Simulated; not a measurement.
# Sn2W: a trial structure relaxed

Where does Sn2W go from the start given, random cell with space group P4_2/mcm (No. 132)?

Method: DFT PBE, scalar-relativistic, plane waves, PAW.

### 1 Starting point

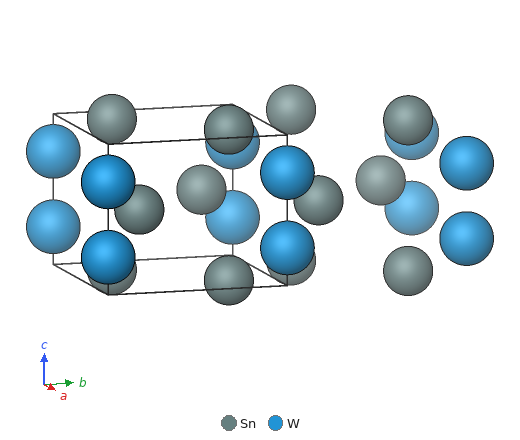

The starting structure, seen slightly off an axis (tin teal, tungsten blue). 1×2×1 cells are drawn. Atoms on the faces are drawn again on the opposite ones.

Structure file:

```cif
data_structure
_symmetry_space_group_name_H-M 'P4_2/mcm'
_symmetry_Int_Tables_number 132
_cell_length_a 5.7309
_cell_length_b 5.7309
_cell_length_c 4.6765
_cell_angle_alpha 90.000
_cell_angle_beta 90.000
_cell_angle_gamma 90.000
_cell_volume 153.59
loop_
_atom_site_label
_atom_site_type_symbol
_atom_site_symmetry_multiplicity
_atom_site_Wyckoff_symbol
_atom_site_fract_x
_atom_site_fract_y
_atom_site_fract_z
_atom_site_occupancy
Sn1 Sn 4 i 0.25000 0.25000 0.00000 1
W1 W 2 b 0.00000 0.00000 0.25000 1
```

### 2 A loose first relaxation

Input file input.yaml:

```yaml
crystal:
  lattice:
    - [5.7309201729, 0.0, 0.0]
    - [0.0, 5.7309201729, 0.0]
    - [0.0, 0.0, 4.6764724649]
  atoms:
    - { symbol: Sn, position: [0.25, 0.25, 0.0] }
    - { symbol: Sn, position: [0.75, 0.75, 0.0] }
    - { symbol: Sn, position: [0.75, 0.25, 0.5] }
    - { symbol: Sn, position: [0.25, 0.75, 0.5] }
    - { symbol: W, position: [0.0, 0.0, 0.25] }
    - { symbol: W, position: [0.0, 0.0, 0.75] }
basis:
  ecutwfc: 420
kpoints:
  mp_grid: { grid: [4, 4, 4] }
hamiltonian:
  xc: pbe
scf:
  occupations: { method: gaussian, width: 0.1 }
  lower_state_search: "off"
output:
  forces: true
  stress: true
  eigenvalues: true
relax:
  adjacent_minimum: "off"
  f_tol: 0.04
  max_steps: 70
  cell: { stress_tol: 0.4 }
```

Run with:

```sh
dft run input.yaml --threads 1 --pin off --max-ram 2560MiB --backend cpu --events-out ev --progress --plain --runs-dir out
```

Output:

```text
Warning: RAYON_NUM_THREADS=1 ignored (pool sized by the plan → 1); use --threads N
Engine: dft, x86_64-unknown-linux-gnu
Pseudopotentials: kind: paw
Pseudopotential: Sn, paw, valence charge 14, recommended cutoff 420 eV (normal), Sn.paw
Pseudopotential: W, paw, valence charge 14, recommended cutoff 420 eV (normal), W.paw
Functional definition: PBE
  parameter kappa = 0.804
  parameter beta = 0.06672455060314922
  exchange = pbe_x(kappa = kappa, mu = beta*pi^2/3)
  correlation = pbe_c(beta = beta)
Crystal: 6 atoms, lattice volume = 153.591 Å³
Basis set: ecut = 420 eV, 3059 PW (Γ), exchange–correlation on 80×80×64 points (8 copies of the dense FFT grid, shifted against one another)
Bands: 51, of which v1, the nominal top of the filled ones, is band 42 counted from 1 (41 counted from 0)
Symmetry: 16 space group operations
Space group: P42/mcm (ITA 132), of the structure as read, at distance tolerance 5.4e-5 Å
k-points: 18 of 64
Non-local potential: Sn, projectors of the file, l = 0: 2, l = 1: 2, l = 2: 2, l = 3: 2
Non-local potential: W, projectors of the file, l = 0: 3, l = 1: 2, l = 2: 2, l = 3: 1
PAW form: soft (Blöchl's): semilocal exchange-correlation on the pseudo side does not see the compensation charge
PAW one-centre angular grid: Sn, 590 points (default); XC on 64 Gauss nodes
PAW one-centre angular grid: W, 590 points (default); XC on 64 Gauss nodes
Initial density: superposition of atomic densities (neutral atoms: chi_scale 0, normalization atom), corrected by the library's trained network
Initial wavefunctions: pseudopotential atomic-orbital guess
Functional: x = pbe(κ = 0.804, μ = 0.2195149727645171), c = pbe(β = 0.06672455060314922)
SCF iter   1: F=—  HF=-44850.913060 eV  |F-HF|=—  |Δ(HF+E_count)|=         —  Δρ=9.94e-3  dr2=3.67e-1  ethr=1.77e-3  ⟨swp⟩=7.2  Hψ=3698  notcnv=0
preconditioner: auto → Kerker (q_TF=auto, 2.467 Å⁻¹)  [metal: Δε(μ)=0.016 eV  Ē_g=16.502 eV  σ=0.100 eV  W_gap=0.09  n_scr=38 (ndim 8)  ℏωp=24.7 eV  f_vac=0.000  D(μ)=7.93/eV (n_scr^D=72)]
SCF iter   2: F=—  HF=-44850.884897 eV  |F-HF|=—  |Δ(HF+E_count)|=   2.82e-2  Δρ=5.85e-3  dr2=1.13e-1  ethr=4.37e-4  ⟨swp⟩=1.1  Hψ=1063  notcnv=0
SCF iter   3: F=—  HF=-44850.869714 eV  |F-HF|=—  |Δ(HF+E_count)|=   1.52e-2  Δρ=1.10e-3  dr2=2.50e-3  ethr=1.34e-4  ⟨swp⟩=2.0  Hψ=1027  notcnv=0
SCF iter   4: F=—  HF=-44850.869792 eV  |F-HF|=—  |Δ(HF+E_count)|=   7.81e-5  Δρ=4.53e-4  dr2=6.42e-4  ethr=2.97e-6  ⟨swp⟩=2.1  Hψ=1150  notcnv=0
SCF iter   5: F=—  HF=-44850.869766 eV  |F-HF|=—  |Δ(HF+E_count)|=   2.66e-5  Δρ=1.97e-4  dr2=1.39e-4  ethr=7.64e-7  ⟨swp⟩=3.0  Hψ=1550  notcnv=0
SCF iter   6: F=—  HF=-44850.869767 eV  |F-HF|=—  |Δ(HF+E_count)|=   1.22e-6  Δρ=6.87e-5  dr2=2.04e-5  ethr=1.66e-7  ⟨swp⟩=1.0  Hψ=880  notcnv=0
SCF iter   7: F=—  HF=-44850.869737 eV  |F-HF|=—  |Δ(HF+E_count)|=   3.02e-5  Δρ=1.56e-5  dr2=5.67e-7  ethr=2.43e-8  ⟨swp⟩=2.0  Hψ=1001  notcnv=0  defer=8
SCF iter   8: F=-44850.869737 eV  HF=-44850.869737 eV  |F-HF|=2.25e-8  |Δ(HF+E_count)|=   2.04e-7  Δρ=4.72e-6  dr2=6.95e-8  ethr=1.19e-10  ⟨swp⟩=11.3  Hψ=4388  notcnv=0
SCF 1 converged in 8 iterations: F = -44850.869737 eV  dr2 = 6.95e-8
relax step   1: F+E_penalty+E_count = -44850.86973680 eV  Δ(F+E_penalty+E_count) = +0.000e0 eV  max|allowed force component| = 7.924e0 eV/Å  Δτ_max = 0.0000 Å  P = +44.829 GPa  Ω = 153.591 Å³  (8 SCF iters, dr2 threshold 1.00e-7 eV, accepted)
Crystal: 6 atoms, lattice volume = 165.953 Å³
Basis set: ecut = 420 eV, 3221 PW (Γ), exchange–correlation on 80×80×64 points (8 copies of the dense FFT grid, shifted against one another)
Initial density: handed on by an earlier stage of this run
Initial wavefunctions: those handed on with the density
SCF iter   1: F=—  HF=-44859.958388 eV  |F-HF|=—  |Δ(HF+E_count)|=         —  Δρ=3.89e-2  dr2=1.15e1  ethr=3.10e-3  ⟨swp⟩=8.5  Hψ=3660  notcnv=0
preconditioner: auto → Kerker (q_TF=auto, 2.436 Å⁻¹)  [metal: Δε(μ)=0.065 eV  Ē_g=16.398 eV  σ=0.100 eV  W_gap=0.34  n_scr=38 (ndim 8)  ℏωp=23.8 eV  f_vac=0.000  D(μ)=6.71/eV (n_scr^D=48)]
SCF iter   2: F=—  HF=-44858.899948 eV  |F-HF|=—  |Δ(HF+E_count)|=    1.06e0  Δρ=2.14e-2  dr2=3.64e0  ethr=3.10e-3  ⟨swp⟩=2.6  Hψ=1227  notcnv=0  defer=38
SCF iter   3: F=—  HF=-44858.580497 eV  |F-HF|=—  |Δ(HF+E_count)|=   3.19e-1  Δρ=1.29e-2  dr2=6.20e-1  ethr=3.10e-3  ⟨swp⟩=2.8  Hψ=1209  notcnv=0  defer=38
SCF iter   4: F=—  HF=-44858.521344 eV  |F-HF|=—  |Δ(HF+E_count)|=   5.92e-2  Δρ=1.80e-3  dr2=4.53e-3  ethr=7.39e-4  ⟨swp⟩=1.8  Hψ=1118  notcnv=0  defer=38
SCF iter   5: F=—  HF=-44858.522441 eV  |F-HF|=—  |Δ(HF+E_count)|=   1.10e-3  Δρ=8.74e-4  dr2=4.42e-3  ethr=5.39e-6  ⟨swp⟩=2.0  Hψ=1106  notcnv=0  defer=38
SCF iter   6: F=—  HF=-44858.522371 eV  |F-HF|=—  |Δ(HF+E_count)|=   7.00e-5  Δρ=3.61e-4  dr2=6.60e-4  ethr=5.26e-6  ⟨swp⟩=1.1  Hψ=877  notcnv=0  defer=38
SCF iter   7: F=—  HF=-44858.522389 eV  |F-HF|=—  |Δ(HF+E_count)|=   1.78e-5  Δρ=1.90e-4  dr2=9.72e-5  ethr=7.86e-7  ⟨swp⟩=2.0  Hψ=988  notcnv=0  defer=38
SCF iter   8: F=—  HF=-44858.522362 eV  |F-HF|=—  |Δ(HF+E_count)|=   2.75e-5  Δρ=5.87e-5  dr2=8.28e-6  ethr=1.16e-7  ⟨swp⟩=1.1  Hψ=879  notcnv=0  defer=38
SCF iter   9: F=-44858.522361 eV  HF=-44858.522362 eV  |F-HF|=8.50e-8  |Δ(HF+E_count)|=   4.54e-8  Δρ=9.88e-6  dr2=1.96e-7  ethr=7.14e-10  ⟨swp⟩=11.7  Hψ=4459  notcnv=0
SCF 2 converged in 9 iterations: F = -44858.522361 eV  dr2 = 1.96e-7
relax step   2: F+E_penalty+E_count = -44858.52236149 eV  Δ(F+E_penalty+E_count) = -7.653e0 eV  max|allowed force component| = 2.533e0 eV/Å  Δτ_max = 0.1983 Å  P = +13.474 GPa  Ω = 165.953 Å³  energy of the carried Pulay correction = -6.096e-3 eV  (9 SCF iters, dr2 threshold 6.00e-7 eV, accepted)
Crystal: 6 atoms, lattice volume = 167.578 Å³
Basis set: ecut = 420 eV, 3253 PW (Γ), exchange–correlation on 80×80×64 points (8 copies of the dense FFT grid, shifted against one another)
iter 1 solved again at ethr=2.44e-3 eV; its pass at ethr=3.10e-3 eV (dr2=2.05e0 eV) is discarded
SCF iter   1: F=—  HF=-44860.035722 eV  |F-HF|=—  |Δ(HF+E_count)|=         —  Δρ=1.67e-2  dr2=2.05e0  ethr=2.44e-3  ⟨swp⟩=1.1  Hψ=4573  notcnv=0
preconditioner: auto → Kerker (q_TF=auto, 2.432 Å⁻¹)  [metal: Δε(μ)=0.084 eV  Ē_g=16.012 eV  σ=0.100 eV  W_gap=0.44  n_scr=38 (ndim 8)  ℏωp=23.7 eV  f_vac=0.000  D(μ)=5.93/eV (n_scr^D=46)]
SCF iter   2: F=—  HF=-44859.875720 eV  |F-HF|=—  |Δ(HF+E_count)|=   1.60e-1  Δρ=7.48e-3  dr2=4.00e-1  ethr=2.44e-3  ⟨swp⟩=1.3  Hψ=927  notcnv=0
SCF iter   3: F=—  HF=-44859.845603 eV  |F-HF|=—  |Δ(HF+E_count)|=   3.01e-2  Δρ=3.27e-3  dr2=2.36e-2  ethr=4.76e-4  ⟨swp⟩=2.0  Hψ=1149  notcnv=0  defer=3
SCF iter   4: F=—  HF=-44859.850924 eV  |F-HF|=—  |Δ(HF+E_count)|=   5.32e-3  Δρ=4.45e-3  dr2=8.21e-2  ethr=2.81e-5  ⟨swp⟩=2.0  Hψ=1495  notcnv=0  defer=5
SCF iter   5: F=—  HF=-44859.844398 eV  |F-HF|=—  |Δ(HF+E_count)|=   6.53e-3  Δρ=1.11e-3  dr2=5.66e-3  ethr=2.81e-5  ⟨swp⟩=1.3  Hψ=960  notcnv=0  defer=6
SCF iter   6: F=—  HF=-44859.844033 eV  |F-HF|=—  |Δ(HF+E_count)|=   3.64e-4  Δρ=2.66e-4  dr2=2.77e-4  ethr=6.74e-6  ⟨swp⟩=1.4  Hψ=929  notcnv=0  defer=6
SCF iter   7: F=—  HF=-44859.844014 eV  |F-HF|=—  |Δ(HF+E_count)|=   1.92e-5  Δρ=6.16e-5  dr2=1.36e-5  ethr=3.30e-7  ⟨swp⟩=1.6  Hψ=925  notcnv=0  defer=5
SCF iter   8: F=-44859.844013 eV  HF=-44859.844013 eV  |F-HF|=1.37e-7  |Δ(HF+E_count)|=   8.44e-7  Δρ=1.29e-5  dr2=3.24e-7  ethr=7.14e-10  ⟨swp⟩=10.0  Hψ=4379  notcnv=0
SCF 3 converged in 8 iterations: F = -44859.844013 eV  dr2 = 3.24e-7
relax step   3: F+E_penalty+E_count = -44859.84401317 eV  Δ(F+E_penalty+E_count) = -1.322e0 eV  max|allowed force component| = 1.020e0 eV/Å  Δτ_max = 0.1223 Å  P = +5.732 GPa  Ω = 167.578 Å³  energy of the carried Pulay correction = -6.863e-3 eV  (8 SCF iters, dr2 threshold 6.00e-7 eV, accepted)
[... 12 lines left out ...]
relax step   4: F+E_penalty+E_count = -44860.17430599 eV  Δ(F+E_penalty+E_count) = -3.303e-1 eV  max|allowed force component| = 3.546e-1 eV/Å  Δτ_max = 0.0497 Å  P = +0.350 GPa  Ω = 174.581 Å³  energy of the carried Pulay correction = -1.008e-2 eV  (7 SCF iters, dr2 threshold 6.00e-7 eV, accepted)
[... 11 lines left out ...]
relax step   5: F+E_penalty+E_count = -44860.24211193 eV  Δ(F+E_penalty+E_count) = -6.781e-2 eV  max|allowed force component| = 1.304e-1 eV/Å  Δτ_max = 0.0833 Å  P = +0.075 GPa  Ω = 168.109 Å³  energy of the carried Pulay correction = -7.111e-3 eV  (6 SCF iters, dr2 threshold 6.00e-7 eV, accepted)
[... 12 lines left out ...]
relax step   6: F+E_penalty+E_count = -44860.24772279 eV  Δ(F+E_penalty+E_count) = -5.611e-3 eV  max|allowed force component| = 1.434e-2 eV/Å  Δτ_max = 0.0227 Å  P = -0.119 GPa  Ω = 170.160 Å³  energy of the carried Pulay correction = -8.065e-3 eV  (6 SCF iters, dr2 threshold 6.00e-7 eV, accepted)
Basis set: ecut = 420 eV, 3317 PW (Γ), exchange–correlation on 80×80×72 points (8 copies of the dense FFT grid, shifted against one another)
Initial wavefunctions: pseudopotential atomic-orbital guess (no wavefunctions were taken with the density)
iter 1 solved again at ethr=1.33e-7 eV; its pass at ethr=3.10e-3 eV (dr2=1.11e-4 eV) is discarded
SCF iter   1: F=—  HF=-44860.251631 eV  |F-HF|=—  |Δ(HF+E_count)|=         —  Δρ=1.98e-4  dr2=5.54e-6  ethr=1.33e-7  ⟨swp⟩=4.7  Hψ=6220  notcnv=0
preconditioner: auto → Kerker (q_TF=auto, 2.425 Å⁻¹)  [metal: Δε(μ)=0.028 eV  Ē_g=15.829 eV  σ=0.100 eV  W_gap=0.16  n_scr=38 (ndim 8)  ℏωp=23.5 eV  f_vac=0.000  D(μ)=6.20/eV (n_scr^D=48)]
SCF iter   2: F=—  HF=-44860.251778 eV  |F-HF|=—  |Δ(HF+E_count)|=   1.47e-4  Δρ=1.01e-4  dr2=1.47e-6  ethr=6.59e-9  ⟨swp⟩=2.1  Hψ=1349  notcnv=0
SCF iter   3: F=—  HF=-44860.251842 eV  |F-HF|=—  |Δ(HF+E_count)|=   6.40e-5  Δρ=1.39e-5  dr2=5.77e-8  ethr=1.75e-9  ⟨swp⟩=2.0  Hψ=1678  notcnv=0
iter 4 did not close the SCF: its close was put off for the readings that it lacked (scf_convergence_deferred on its scf_iter line)
SCF iter   4: F=-44860.251843 eV  HF=-44860.251843 eV  |F-HF|=6.62e-9  |Δ(HF+E_count)|=   8.01e-7  Δρ=1.43e-6  dr2=2.17e-9  ethr=6.87e-11  ⟨swp⟩=2.0  Hψ=1179  notcnv=0
iter 5 did not close the SCF: its close was put off for the readings that it lacked (scf_convergence_deferred on its scf_iter line)
SCF iter   5: F=-44860.251843 eV  HF=-44860.251843 eV  |F-HF|=2.18e-11  |Δ(HF+E_count)|=   7.19e-9  Δρ=2.69e-7  dr2=2.16e-10  ethr=2.59e-12  ⟨swp⟩=2.1  Hψ=1415  notcnv=0
SCF iter   6: F=-44860.251843 eV  HF=-44860.251843 eV  |F-HF|=1.46e-11  |Δ(HF+E_count)|=  5.82e-11  Δρ=9.56e-8  dr2=3.51e-11  ethr=1.00e-12  ⟨swp⟩=3.4  Hψ=2811  notcnv=0
SCF 7 converged in 6 iterations: F = -44860.251843 eV  dr2 = 3.51e-11
relax step   7: F+E_penalty+E_count = -44860.25184304 eV  Δ(F+E_penalty+E_count) = -4.120e-3 eV  max|allowed force component| = 1.363e-2 eV/Å  Δτ_max = 0.0000 Å  P = -0.161 GPa  Ω = 170.160 Å³  stress off target by 1.85e-1 GPa  SCF on the basis re-selected at this cell (its energy is not comparable with the rows above)  (6 SCF iters)
basis re-selected at this cell: Δ(F+E_penalty+E_count) = -4.120e-3 eV, ΔP = -0.042 GPa vs the last step (what re-selecting the basis moved, of the pressure what is left beyond the Pulay correction that the steps carried, after the strain that the cell walked since its last selection, with what the two solves' SCF thresholds leave and, on support functions, any second-order correction that the steps lacked; it is no measure of the basis error at this ecutwfc). The dense FFT grid was sized anew with the basis: this SCF ran on 40×40×36 points, the steps before it on 40×40×32, so part of this shift can come from that change (see relax.cell in the input reference). This SCF's stress stands 1.85e-1 GPa from its target on what of the cell is left free (relax.cell.stress_tol is 4.00e-1 GPa) and its largest allowed force component is 1.36e-2 eV/Å (relax.f_tol is 4.00e-2 eV/Å): within both
SCF converged after 6 iterations
Free energy (F): -44860.251843 eV
Harris-Foulkes:  -44860.251843 eV  (|F-HF|=1.46e-11)
Internal energy: -44860.220840 eV  (E = F + TS)
E sigma→0 (E₀):  -44860.236341 eV
Entropy (-TS):   -0.031003 eV (-5.167 meV/atom)
Fermi energy:    10.255610 eV
--- Per-component energies (eV) ---
  E_band       = -839.480679
  E_kinetic    = 1638.997976
  E_local      = -6345.441108  (includes V_loc(G=0)·N_el)
  E_nonlocal   = -121.380117
  E_hartree    = 3256.077364
  E_xc         = -2057.287972
  E_vxc        = -852.701335  (∫ρ·V_xc dr)
  E_paw        = -33670.932735  (= ΣΔE_a)
  E_vpaw       = -1671.110796  (= ΣTr[D̂ρ^β])
  E_aug_tail   = -0.000125  (compensation charges beyond the density's cutoff)
  E_ewald      = -7560.254123
  E_smearing   = -0.031003  (= −TS)
  E_closure    = 0.000000  (closes the sum)
  Σ components = -44860.251843   (vs F -44860.251843, Δ=0.00e0)
--- Forces (eV/Å), atoms counted from 1 ---
  atom   1  Sn     0.01363024     0.01363024    -0.00000000
  atom   2  Sn    -0.01363024    -0.01363024     0.00000000
  atom   3  Sn    -0.01363024     0.01363024    -0.00000000
  atom   4  Sn     0.01363024    -0.01363024     0.00000000
  atom   5  W     -0.00000000    -0.00000000    -0.00000000
  atom   6  W      0.00000000     0.00000000     0.00000000
  max |Σ_I F_I| component: 1.04e-17 eV/Å
--- Stress (GPa, compression-positive) ---
       -0.185248       0.000000      -0.000000
        0.000000      -0.185248       0.000000
       -0.000000       0.000000      -0.113578
  P = ⅓ Tr σ = -0.1614 GPa (-1.614 kbar)
--- Band table (eV; the first three rows and the last of 18) ---
  k-point 0: bands = ["-63.4374", "-63.2616", "-28.6003", "-27.7888", "-27.7888", "-27.5507", "-27.5507", "-26.6711", "-11.1695", "-11.1656", "-11.1342", "-11.1312", "-11.1252", "-11.1252", "-11.1220", "-11.1220", "-11.0772", "-11.0772", "-11.0753", "-11.0684", "-11.0464", "-11.0408", "-11.0338", "-11.0021", "-11.0021", "-10.9989", "-10.9769", "-10.9769", "0.4593", "3.8185", "3.8185", "4.5122", "4.9108", "6.8725", "7.1903", "7.3032", "7.5111", "7.5111", "8.8887", "10.1052", "10.6626", "10.6626", "10.8555", "11.3497", "11.3497", "11.6312", "12.2750", "12.4298", "12.7834", "13.7753", "13.7753"]
  k-point 1: bands = ["-63.4119", "-63.2876", "-28.3414", "-27.7547", "-27.7547", "-27.5863", "-27.5863", "-26.9806", "-11.1618", "-11.1538", "-11.1485", "-11.1216", "-11.1216", "-11.1154", "-11.1154", "-11.1045", "-11.0832", "-11.0832", "-11.0791", "-11.0680", "-11.0570", "-11.0444", "-11.0363", "-11.0103", "-11.0055", "-11.0055", "-10.9770", "-10.9770", "0.8426", "3.4846", "3.9305", "3.9305", "5.6774", "7.2380", "7.2548", "7.9509", "7.9509", "7.9672", "9.3012", "9.5194", "9.8043", "10.0626", "10.0626", "10.6434", "10.6434", "11.3954", "11.8263", "12.7854", "13.3444", "13.3444", "13.3921"]
  k-point 2: bands = ["-63.3500", "-63.3500", "-27.6859", "-27.6859", "-27.6762", "-27.6762", "-27.6663", "-27.6663", "-11.1547", "-11.1547", "-11.1182", "-11.1182", "-11.1155", "-11.1155", "-11.1015", "-11.1015", "-11.0963", "-11.0963", "-11.0798", "-11.0798", "-11.0418", "-11.0418", "-11.0398", "-11.0398", "-11.0089", "-11.0089", "-10.9771", "-10.9771", "1.9257", "1.9257", "4.0535", "4.0535", "7.1052", "7.1052", "8.2856", "8.2856", "8.6550", "8.6550", "8.7838", "8.7838", "9.4381", "9.4381", "9.7397", "9.7397", "10.1546", "10.1546", "12.3227", "12.3227", "13.3863", "13.3863", "14.2422"]
  k-point 17: bands = ["-63.3500", "-63.3500", "-27.6859", "-27.6859", "-27.6762", "-27.6762", "-27.6663", "-27.6663", "-11.1464", "-11.1464", "-11.1216", "-11.1216", "-11.1197", "-11.1197", "-11.1142", "-11.1142", "-11.0966", "-11.0966", "-11.0763", "-11.0763", "-11.0411", "-11.0411", "-11.0348", "-11.0348", "-11.0062", "-11.0062", "-10.9765", "-10.9765", "2.6353", "2.6353", "3.4585", "3.4585", "5.9482", "5.9482", "6.8608", "6.8608", "9.4288", "9.4288", "9.5858", "9.5858", "9.7776", "9.7776", "10.1494", "10.1494", "10.2446", "10.2446", "13.4575", "13.4575", "14.4619", "14.4619", "14.8579"]
--- Relaxed structure (6 steps of the walk, 6 accepted, 1 SCFs on fresh bases) ---
  F+E_penalty+E_count = -44860.25184304 eV   max|allowed force component| = 1.363e-2 eV/Å   (the final SCF, on the basis selected at the relaxed cell)
  cell:  # Å, volume = 170.1600 Å³
    - [5.83445171522651, -9.892750335284753e-33, 2.4535432934955347e-32]
    - [-3.50368241041335e-33, 5.83445171522651, -8.958864398685607e-33]
    - [2.0399496148497763e-32, -7.310498386514025e-33, 4.998702389501444]
  atoms:
    - { symbol: Sn, position: [0.3031648650349077, 0.3031648650349077, 1.1903227541197196e-35] }
    - { symbol: Sn, position: [0.6968351349650923, 0.6968351349650923, -8.040422565244312e-34] }
    - { symbol: Sn, position: [0.6968351349650923, 0.3031648650349077, 0.49999999999999994] }
    - { symbol: Sn, position: [0.3031648650349077, 0.6968351349650923, 0.49999999999999994] }
    - { symbol: W, position: [-1.0089848422479944e-18, -1.1098833264727937e-18, 0.24999999999999997] }
    - { symbol: W, position: [-1.0089848422479965e-18, -1.1098833264727942e-18, 0.75] }
```

Run time: 36 s. Hardware: 1 thread of AMD EPYC 9B14 (Zen 4), shared host; peak memory 0.54 GiB.

Step by step:

```csv
step,energy from step 1 (eV/cell),largest force component (eV/Å),pressure (GPa),volume (Å³)
1,0.0000,7.9236,44.83,153.59
2,-7.6526,2.5330,13.47,165.95
3,-8.9743,1.0202,5.73,167.58
4,-9.3046,0.3546,0.35,174.58
5,-9.3724,0.1304,0.08,168.11
6,-9.3780,0.0143,-0.12,170.16
7,-9.3821,0.0136,-0.16,170.16
```

Step 1 is the start. Step 7 repeats the geometry before it on a plane-wave basis chosen anew for that cell, so its energy need not be comparable with the rows above.

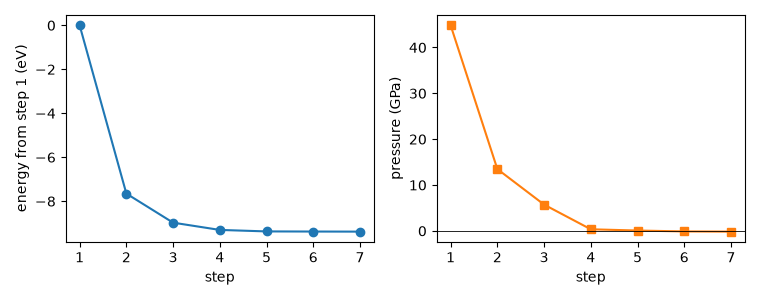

Energy and pressure along the relaxation.

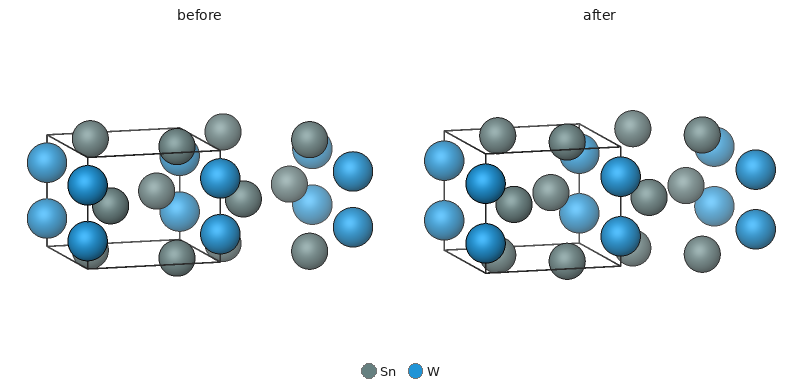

Before and after, at one scale.

|  | before | after | change |
| --- | --- | --- | --- |
| a (Å) | 5.731 | 5.834 | +1.8 % |
| b (Å) | 5.731 | 5.834 | +1.8 % |
| c (Å) | 4.676 | 4.999 | +6.9 % |
| volume (Å³/atom) | 25.60 | 28.36 | +10.8 % |
| shortest distance (Å) | 2.338 | 2.499 | +6.9 % |
| space group (0.01 Å) | P4_2/mcm | P4_2/mcm | same |

Forces and stress were held to the start's 16 operations: a distortion of lower symmetry was not tested.

[end of part 1 of 2]
